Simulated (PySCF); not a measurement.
| atom | x (Å) | y (Å) | z (Å) |
| --- | --- | --- | --- |
| C | 2.4127 | -0.1298 | -0.5594 |
| C | 0.9683 | -0.0994 | -0.2276 |
| C | 0.3566 | 1.2113 | 0.1097 |
| C | -1.0019 | 1.0915 | 0.7935 |
| C | -1.8671 | 0.1034 | 0.0232 |
| C | -1.2437 | -1.2835 | 0.1012 |
| C | 0.2246 | -1.3164 | -0.2870 |
| O | 0.7498 | -2.3839 | -0.6194 |
| H | 2.6807 | -1.1115 | -0.9429 |
| H | 2.6625 | 0.6395 | -1.2917 |
| H | 3.0121 | 0.0709 | 0.3322 |
| H | 0.2329 | 1.7746 | -0.8263 |
| H | 1.0509 | 1.7950 | 0.7232 |
| H | -1.4804 | 2.0715 | 0.8366 |
| H | -0.8685 | 0.7357 | 1.8172 |
| H | -2.8770 | 0.0779 | 0.4367 |
| H | -1.9389 | 0.4190 | -1.0201 |
| H | -1.3078 | -1.6615 | 1.1268 |
| H | -1.7755 | -1.9950 | -0.5333 |

Geometry: GFN2-xTB.

The calculation used UKS B3LYP, pcH-1 on C H O, non-relativistic, mean-field spin-orbit, GIAO (PySCF).

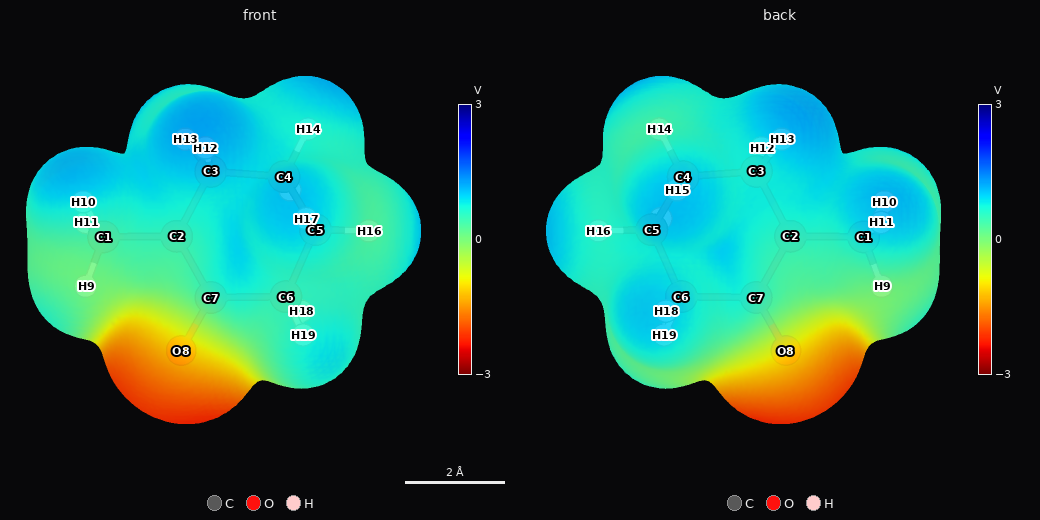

C7H11O (SMILES C[C]1CCCCC1=O) (doublet). The electrostatic potential painted on the density surface at 0.004 e/bohr³, seen from the front and from behind; red is negative and blue positive.

Q: Describe the electrostatic potential map.

A: The most negative region (about −2.2 V) lies over O8, the most positive (about +1.2 V) over H12 and H13. O8 is a likely acceptor of a hydrogen bond.

The PySCF run behind this (19 atoms in its input) took 1.7 min of wall time on one thread of Arm Neoverse V2, with a peak memory of 1 GiB. The host was shared with other jobs.
